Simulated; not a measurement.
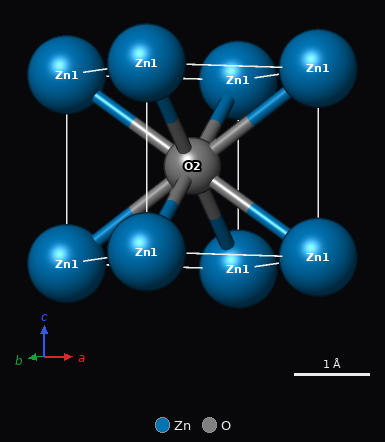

The structure (ball-and-stick view of the cell of the calculation, seen at an oblique angle; atoms are numbered from 1 in the order of the input).

## Run report: ZnO, single-point calculation

ZnO (2 atoms in the cell), computed with DFT, PBE, PAW with the program's default frozen-core files, scalar-relativistic, no spin polarisation.

Its volume is 0.86 times that of the source entry. It belongs to a series of runs on one base structure; here: volume scaled by 0.86, to set the pressure. Figures and captions count atoms from 1; the log counts them from 0 in places.

## Input
```yaml
crystal:
  lattice:
    - [2.5563709352, 0.0, 0.0]
    - [0.0, 2.5563709352, 0.0]
    - [0.0, 0.0, 2.5563709352]
  atoms:
    - { symbol: Zn, position: [0.0, 0.0, 0.0] }
    - { symbol: O, position: [0.5, 0.5, 0.5] }
kpoints:
  mp_grid: { grid: [15, 15, 15] }
scf:
  occupations: { method: fermi_dirac, width: 0.05 }
hamiltonian:
  xc: pbe
  pseudopotentials: { kind: paw }
output:
  forces: true
  stress: true
  eigenvalues: true
```

Machine: 1 thread of Intel Xeon (Granite Rapids), 64 GiB of memory available, shared host.

Launch command:
```bash
dft run input.yaml --threads 1 --pin off --max-ram 3584MiB --backend cpu --events-out ev --progress --plain --runs-dir out
```

## The program's output
```
Engine: dft, x86_64-unknown-linux-gnu
Pseudopotentials: kind: paw
Pseudopotential: Zn, paw, valence charge 12, recommended cutoff 420 eV (normal), Zn.paw
Pseudopotential: O, paw, valence charge 6, recommended cutoff 420 eV (normal), O.paw
Functional definition: PBE
  parameter kappa = 0.804
  parameter beta = 0.06672455060314922
  exchange = pbe_x(kappa = kappa, mu = beta*pi^2/3)
  correlation = pbe_c(beta = beta)
Crystal: 2 atoms, lattice volume = 16.706 Å³
Basis set: ecut = 420 eV, 341 PW (Γ), exchange–correlation on 36×36×36 points (8 copies of the dense FFT grid, shifted against one another)
Bands: 13, of which v1, the nominal top of the filled ones, is band 9 counted from 1 (8 counted from 0)
Symmetry: 48 space group operations
Space group: Pm-3m (ITA 221), of the structure as read, at distance tolerance 2.6e-5 Å
k-points: 120 of 3375
Non-local potential: Zn, projectors of the file, l = 0: 2, l = 1: 2, l = 2: 3, l = 3: 1
Non-local potential: O, projectors of the file, l = 0: 2, l = 1: 2, l = 2: 1
PAW form: soft (Blöchl's): semilocal exchange-correlation on the pseudo side does not see the compensation charge
PAW one-centre angular grid: Zn, 590 points (default); XC on 64 Gauss nodes
PAW one-centre angular grid: O, 110 points (default); XC on 64 Gauss nodes
Initial density: superposition of atomic densities (neutral atoms: chi_scale 0, normalization atom), corrected by the library's trained network
Initial wavefunctions: pseudopotential atomic-orbital guess
Functional: x = pbe(κ = 0.804, μ = 0.2195149727645171), c = pbe(β = 0.06672455060314922)
SCF iter   1: F=—  HF=-3885.140786 eV  |F-HF|=—  |Δ(HF+E_count)|=         —  Δρ=3.62e-3  dr2=1.55e-3  ethr=1.77e-3  ⟨swp⟩=5.0  Hψ=8308  notcnv=0
preconditioner: auto → none  [insulator: Δε(μ)=0.578 eV  Ē_g=17.473 eV  σ=0.050 eV  W_gap=0.90  n_scr=6 (ndim 8)  ℏωp=38.5 eV  f_vac=0.000  D(μ)=0.01/eV (n_scr^D=0)  ε∞_Penn≈5.9]
SCF iter   2: F=—  HF=-3885.141025 eV  |F-HF|=—  |Δ(HF+E_count)|=   2.39e-4  Δρ=9.22e-4  dr2=8.36e-5  ethr=8.60e-6  ⟨swp⟩=2.1  Hψ=3418  notcnv=0
SCF iter   3: F=—  HF=-3885.140972 eV  |F-HF|=—  |Δ(HF+E_count)|=   5.36e-5  Δρ=1.97e-4  dr2=2.85e-6  ethr=4.64e-7  ⟨swp⟩=2.5  Hψ=2493  notcnv=0
SCF iter   4: F=—  HF=-3885.140977 eV  |F-HF|=—  |Δ(HF+E_count)|=   5.26e-6  Δρ=7.38e-5  dr2=3.71e-7  ethr=1.58e-8  ⟨swp⟩=2.0  Hψ=2520  notcnv=0
iter 5 did not close the SCF: its close was put off for the readings that it lacked (scf_convergence_deferred on its scf_iter line)
SCF iter   5: F=-3885.140977 eV  HF=-3885.140977 eV  |F-HF|=1.44e-8  |Δ(HF+E_count)|=   2.13e-8  Δρ=1.31e-5  dr2=1.35e-8  ethr=2.06e-9  ⟨swp⟩=2.0  Hψ=2457  notcnv=0
SCF iter   6: F=-3885.140977 eV  HF=-3885.140977 eV  |F-HF|=6.41e-11  |Δ(HF+E_count)|=   3.87e-9  Δρ=2.77e-6  dr2=6.58e-10  ethr=7.53e-11  ⟨swp⟩=2.5  Hψ=5496  notcnv=0
SCF 1 converged in 6 iterations: F = -3885.140977 eV  dr2 = 6.58e-10
  greatest PAW one-centre occupation: 0.992 electrons in one spin orbital (limit 2), on the Zn atom at site 0 (counted from 0), in its partial waves of l = 2
SCF converged after 6 iterations
Free energy (F): -3885.140977 eV
Harris-Foulkes:  -3885.140977 eV  (|F-HF|=6.41e-11)
Internal energy: -3885.140798 eV  (E = F + TS)
E sigma→0 (E₀):  -3885.140887 eV
Entropy (-TS):   -0.000179 eV (-0.089 meV/atom)
Fermi energy:    13.452034 eV
--- Per-component energies (eV) ---
  E_band       = 123.270684
  E_kinetic    = 310.425844
  E_local      = -1528.665926  (includes V_loc(G=0)·N_el)
  E_nonlocal   = 668.976699
  E_hartree    = 630.789443
  E_xc         = -211.630353
  E_vxc        = -147.310151  (∫ρ·V_xc dr)
  E_paw        = -1991.415987  (= ΣΔE_a)
  E_vpaw       = -441.736642  (= ΣTr[D̂ρ^β])
  E_aug_tail   = 0.002156  (compensation charges beyond the density's cutoff)
  E_ewald      = -1763.622675
  E_smearing   = -0.000179  (= −TS)
  E_closure    = 0.000000  (closes the sum)
  Σ components = -3885.140977   (vs F -3885.140977, Δ=0.00e0)
--- Forces (eV/Å), atoms counted from 1 ---
  atom   1  Zn     0.00000000     0.00000000     0.00000000
  atom   2  O      0.00000000    -0.00000000     0.00000000
  max |Σ_I F_I| component: 1.42e-29 eV/Å
--- Stress (GPa, compression-positive) ---
       33.888656       0.000000       0.000000
       -0.000000      33.888656       0.000000
        0.000000       0.000000      33.888656
  P = ⅓ Tr σ = 33.8887 GPa (338.887 kbar)
--- Band table (eV; the first three rows and the last of 120) ---
  k-point 0: bands = ["-6.5524", "6.3605", "6.3605", "7.8250", "7.8250", "7.8250", "11.6721", "11.6721", "11.6721", "13.3157", "28.0693", "28.0693", "32.7206"]
  k-point 1: bands = ["-6.4952", "6.3661", "6.3688", "7.7772", "7.7772", "7.8270", "11.0391", "11.7480", "11.7480", "13.8995", "27.7825", "28.1315", "32.6334"]
  k-point 2: bands = ["-6.3283", "6.3465", "6.3925", "7.6497", "7.6497", "7.8328", "10.0103", "11.9565", "11.9565", "14.8331", "27.0102", "28.3190", "32.3705"]
  k-point 119: bands = ["-2.7878", "5.3077", "5.3077", "5.3710", "8.1571", "8.1571", "11.6522", "11.8096", "11.8096", "18.8394", "19.0488", "19.0488", "25.0087"]
```

## Results in brief

```json
{"quantity": "outcome", "value": "converged"}
{"quantity": "space group (tolerance 0.01 Å)", "value": "Pm-3m (221)"}
{"quantity": "electrons treated", "value": "18"}
{"quantity": "free energy", "value": "−3885.1410 eV"}
{"quantity": "Fermi energy", "value": "13.452 eV"}
{"quantity": "pressure", "value": "33.89 GPa"}
{"quantity": "largest force (length of the vector)", "value": "under 0.001 eV/Å"}
{"quantity": "wall time", "value": "0.98 s"}
{"quantity": "peak memory", "value": "0.36 GiB"}
```

The cell is under a pressure of 34 GPa at this level, so it is not at its equilibrium volume.
